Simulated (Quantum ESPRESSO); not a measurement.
# RbMnF3: parallel and opposed starts

Aim: find out which collinear order of RbMnF3 costs least.

Method: PBEsol; plane waves with GBRV 1.5 PBEsol potentials, no spin-orbit coupling, in Quantum ESPRESSO 7.5.

## (1) The structure

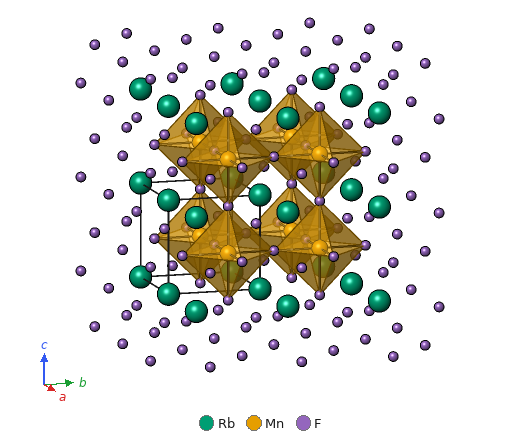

The starting structure, seen slightly off an axis (rubidium teal, manganese orange, fluorine purple). 2×2×2 cells are drawn. Some periodic images of atoms are drawn too.

The cell comes from Materials Project 2023-11-01, a database of computed structures, and need not be the stable phase.

## (2) Start 1: ferro +

The signs are those of the starting moments on the seeded atoms, the atoms that are given a moment.

pw.in

```
&CONTROL
  calculation = 'scf'
  prefix = 'pwscf'
  outdir = './tmp'
  pseudo_dir = './pseudo'
  disk_io = 'nowf'
/
&SYSTEM
  ibrav = 0
  nat = 5
  ntyp = 3
  ecutwfc = 40
  ecutrho = 280
  nbnd = 34
  occupations = 'smearing'
  smearing = 'fd'
  degauss = 0.00367493
  nspin = 2
  starting_magnetization(1) = 0
  starting_magnetization(2) = 0.3
  starting_magnetization(3) = 0
/
&ELECTRONS
  conv_thr = 1d-08
  electron_maxstep = 150
  mixing_beta = 0.3
/
ATOMIC_SPECIES
Rb     85.4678 rb_pbesol_v1.uspp.F.UPF
Mn     54.9380 mn_pbesol_v1.5.uspp.F.UPF
F      18.9984 f_pbesol_v1.4.uspp.F.UPF
CELL_PARAMETERS angstrom
   4.2324721400    0.0000000000    0.0000000000
   0.0000000000    4.2324721400    0.0000000000
   0.0000000000    0.0000000000    4.2324721400
ATOMIC_POSITIONS crystal
Rb      0.0000000000    0.0000000000    0.0000000000
Mn      0.5000000000    0.5000000000    0.5000000000
F       0.5000000000    0.0000000000    0.5000000000
F       0.5000000000    0.5000000000    0.0000000000
F       0.0000000000    0.5000000000    0.5000000000
K_POINTS automatic
6 6 6 0 0 0
```

Launch:

```console
> OMP_NUM_THREADS=1 mpirun -n 4 pw.x -nk 4 -in pw.in > pw.out
```

The log of the run:

```text
Program PWSCF v.7.5 starts

     Message from routine setup:
     using ibrav=0 with symmetry is DISCOURAGED, use correct ibrav instead

     K-points division:     npool     =       4
     Subspace diagonalization in iterative solution of the eigenvalue problem:

     G-vector sticks info
     --------------------
     sticks:   dense  smooth     PW     G-vecs:    dense   smooth      PW
     Sum        1433     805    241                40483    17461    2945

     Using Slab Decomposition

     bravais-lattice index     =            0
     lattice parameter (alat)  =       7.9982  a.u.
     unit-cell volume          =     511.6570 (a.u.)^3
     number of atoms/cell      =            5
     number of atomic types    =            3
     number of electrons       =        45.00
     number of Kohn-Sham states=           34
     kinetic-energy cutoff     =      40.0000  Ry
     charge density cutoff     =     280.0000  Ry
     scf convergence threshold =      1.0E-08
     mixing beta               =       0.3000
     number of iterations used =            8  plain     mixing
     Exchange-correlation= SLA  PW   PSX  PSC
                           (   1   4  10   8   0   0   0)

     celldm(1)=   7.998213  celldm(2)=   0.000000  celldm(3)=   0.000000
     celldm(4)=   0.000000  celldm(5)=   0.000000  celldm(6)=   0.000000

     crystal axes: (cart. coord. in units of alat)
               a(1) = (   1.000000   0.000000   0.000000 )
               a(2) = (   0.000000   1.000000   0.000000 )
               a(3) = (   0.000000   0.000000   1.000000 )

     reciprocal axes: (cart. coord. in units 2 pi/alat)
               b(1) = (  1.000000  0.000000  0.000000 )
               b(2) = (  0.000000  1.000000  0.000000 )
               b(3) = (  0.000000  0.000000  1.000000 )

     PseudoPot. # 1 for Rb read from file:
     rb_pbesol_v1.uspp.F.UPF
     Pseudo is Ultrasoft + core correction, Zval =  9.0
     Generated by new atomic code, or converted to UPF format
     Using radial grid of  881 points,  6 beta functions with:
                l(1) =   0
                l(2) =   0
                l(3) =   1
                l(4) =   1
                l(5) =   2
                l(6) =   2
     Q(r) pseudized with  8 coefficients,  rinner =    1.900   1.900   1.900
                                                       1.900   1.900

     PseudoPot. # 2 for Mn read from file:
     mn_pbesol_v1.5.uspp.F.UPF
     Pseudo is Ultrasoft + core correction, Zval = 15.0
     Generated by new atomic code, or converted to UPF format
     Using radial grid of  859 points,  6 beta functions with:
                l(1) =   0
                l(2) =   0
                l(3) =   1
                l(4) =   1
                l(5) =   2
                l(6) =   2
     Q(r) pseudized with  8 coefficients,  rinner =    0.950   0.950   0.950
                                                       0.950   0.950

     PseudoPot. # 3 for F  read from file:
     f_pbesol_v1.4.uspp.F.UPF
     Pseudo is Ultrasoft, Zval =  7.0
     Generated by new atomic code, or converted to UPF format
     Using radial grid of  799 points,  4 beta functions with:
                l(1) =   0
                l(2) =   0
                l(3) =   1
                l(4) =   1
     Q(r) pseudized with  8 coefficients,  rinner =    0.950   0.950   0.950

     atomic species   valence    mass     pseudopotential
     Rb                9.00    85.46780     Rb( 1.00)
     Mn               15.00    54.93800     Mn( 1.00)
     F                 7.00    18.99840     F ( 1.00)

     Starting magnetic structure
     atomic species   magnetization
     Rb              0.000
     Mn              0.300
     F               0.000

     48 Sym. Ops., with inversion, found

   Cartesian axes

     site n.     atom                  positions (alat units)
         1        Rb     tau(   1) = (   0.0000000   0.0000000   0.0000000  )
         2        Mn     tau(   2) = (   0.5000000   0.5000000   0.5000000  )
         3        F      tau(   3) = (   0.5000000   0.0000000   0.5000000  )
         4        F      tau(   4) = (   0.5000000   0.5000000   0.0000000  )
         5        F      tau(   5) = (   0.0000000   0.5000000   0.5000000  )

     number of k points=    20  Fermi-Dirac smearing, width (Ry)=  0.0037
                       cart. coord. in units 2pi/alat
        k(    1) = (   0.0000000   0.0000000   0.0000000), wk =   0.0046296
        k(    2) = (   0.0000000   0.0000000   0.1666667), wk =   0.0277778
        k(    3) = (   0.0000000   0.0000000   0.3333333), wk =   0.0277778
        k(    4) = (   0.0000000   0.0000000  -0.5000000), wk =   0.0138889
        k(    5) = (   0.0000000   0.1666667   0.1666667), wk =   0.0555556
        [... 15 further k-points ...]

     Dense  grid:    40483 G-vectors     FFT dimensions: (  45,  45,  45)

     Smooth grid:    17461 G-vectors     FFT dimensions: (  36,  36,  36)

     Check: negative core charge=   -0.000023
     Generating pointlists ...
     new r_m :   0.2917 (alat units)  2.3329 (a.u.) for type    1
     new r_m :   0.2063 (alat units)  1.6496 (a.u.) for type    2
     new r_m :   0.2063 (alat units)  1.6496 (a.u.) for type    3

     Initial potential from superposition of free atoms

     starting charge      43.9942, renormalised to      45.0000

     negative rho (up, down):  3.560E-02 3.562E-02
     Starting wfcs are   35 randomized atomic wfcs

     Self-consistent Calculation

     iteration #  1     ecut=    40.00 Ry     beta= 0.30
     Davidson diagonalization with overlap
     ethr =  1.00E-02,  avg # of iterations =  4.0

     Threshold (ethr) on eigenvalues was too large:
     Diagonalizing with lowered threshold

     Davidson diagonalization with overlap
     ethr =  9.17E-04,  avg # of iterations =  1.3

     negative rho (up, down):  3.513E-02 3.514E-02

     total energy              =    -410.10987121 Ry
     estimated scf accuracy    <       0.42217499 Ry

     total magnetization       =     4.98 Bohr mag/cell
     absolute magnetization    =     4.98 Bohr mag/cell

     iteration #  2     ecut=    40.00 Ry     beta= 0.30
     Davidson diagonalization with overlap
     ethr =  9.38E-04,  avg # of iterations =  2.4

     negative rho (up, down):  3.498E-02 3.498E-02

     total energy              =    -410.18477147 Ry
     estimated scf accuracy    <       0.03803398 Ry

     total magnetization       =     5.00 Bohr mag/cell
     absolute magnetization    =     5.00 Bohr mag/cell

     iteration #  3     ecut=    40.00 Ry     beta= 0.30
     Davidson diagonalization with overlap
     ethr =  8.45E-05,  avg # of iterations =  2.3

     negative rho (up, down):  3.495E-02 3.495E-02

     total energy              =    -410.18857856 Ry
     estimated scf accuracy    <       0.01571736 Ry

     total magnetization       =     5.00 Bohr mag/cell
     absolute magnetization    =     5.00 Bohr mag/cell

     [... further iterations left out ...]

     iteration #  8     ecut=    40.00 Ry     beta= 0.30
     Davidson diagonalization with overlap
     ethr =  6.04E-09,  avg # of iterations =  2.0

     negative rho (up, down):  3.503E-02 3.503E-02

     total energy              =    -410.19049975 Ry
     estimated scf accuracy    <       0.00000054 Ry

     total magnetization       =     5.00 Bohr mag/cell
     absolute magnetization    =     5.01 Bohr mag/cell

     iteration #  9     ecut=    40.00 Ry     beta= 0.30
     Davidson diagonalization with overlap
     ethr =  1.20E-09,  avg # of iterations =  2.1

     negative rho (up, down):  3.503E-02 3.503E-02

     total energy              =    -410.19049993 Ry
     estimated scf accuracy    <       0.00000006 Ry

     total magnetization       =     5.00 Bohr mag/cell
     absolute magnetization    =     5.01 Bohr mag/cell

     iteration # 10     ecut=    40.00 Ry     beta= 0.30
     Davidson diagonalization with overlap
     ethr =  1.31E-10,  avg # of iterations =  2.6

     negative rho (up, down):  3.504E-02 3.503E-02

     total energy              =    -410.19049996 Ry
     estimated scf accuracy    <       0.00000003 Ry

     total magnetization       =     5.00 Bohr mag/cell
     absolute magnetization    =     5.01 Bohr mag/cell

     iteration # 11     ecut=    40.00 Ry     beta= 0.30
     Davidson diagonalization with overlap
     ethr =  5.74E-11,  avg # of iterations =  2.5

     negative rho (up, down):  3.504E-02 3.503E-02

     Magnetic moment per site  (integrated on atomic sphere of radius R)
     atom   1 (R=0.292)  charge=  7.3425  magn=  0.0007
     atom   2 (R=0.206)  charge= 12.3761  magn=  4.1771
     atom   3 (R=0.206)  charge=  6.6992  magn=  0.0755
     atom   4 (R=0.206)  charge=  6.6992  magn=  0.0755
     atom   5 (R=0.206)  charge=  6.6992  magn=  0.0755

     End of self-consistent calculation

     [... lines left out ...]
     the Fermi energy is     8.4379 ev

!    total energy              =    -410.19049999 Ry
     estimated scf accuracy    <          3.7E-09 Ry
     smearing contrib. (-TS)   =      -0.00000000 Ry
     internal energy E=F+TS    =    -410.19049999 Ry

     The total energy is F=E-TS. E is the sum of the following terms:
     one-electron contribution =    -240.08927654 Ry
     hartree contribution      =     141.48872294 Ry
     xc contribution           =     -67.32160185 Ry
     ewald contribution        =    -244.26834454 Ry

     total magnetization       =     5.00 Bohr mag/cell
     absolute magnetization    =     5.01 Bohr mag/cell

     convergence has been achieved in  11 iterations

=------------------------------------------------------------------------------=
   JOB DONE.
=------------------------------------------------------------------------------=
```

It took 16 s on 4 MPI ranks of Arm Neoverse V2, shared host; peak memory 0.45 GiB; 64 s of CPU time.

Spin moment in the atom's sphere by atom:

```csv
atom,spin moment in the atom's sphere (μB)
Rb1,0.00
Mn2,4.18
F3,0.08
F4,0.08
F5,0.08
```

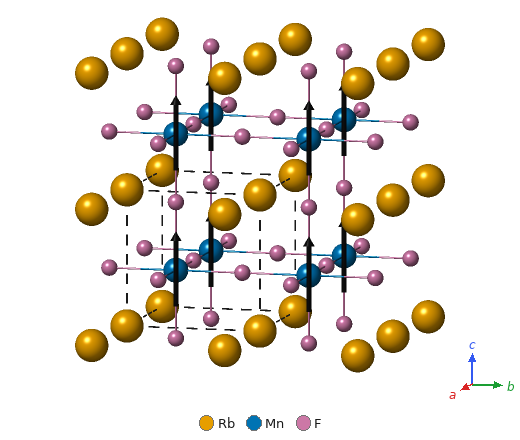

Spin moment in the atom's sphere as arrows, the longest 4.18 μB. Up and down stand for the sign. Arrows give size and sign along the axis of quantisation, drawn up and down the page. 2×2×2 cells are drawn. Some periodic images of atoms are drawn too.

Read from the output:

* smearing term TS: 3.53e-8 eV
* magnetization: 5 μB
* absolute magnetization: 5.006 μB
* final state: ferromagnetic

[end of part 1 of 2]

[Logs and program files are shortened in this print: banners, set-up blocks, solver, clock and traceback lines can be left out without a mark of their own.]

[Logs are printed without paths, hosts, clocks, repeated set-up lines and the standing remarks that a program may print on its own settings, such as how far it seeks lower states.]

[Hosts, paths, dates, database ids (printed as entryN), source tags and the programs' standing remarks are cut or masked in the printed files.]

[Where a cell is said to come from a database of computed structures, the database is the Materials Project.]
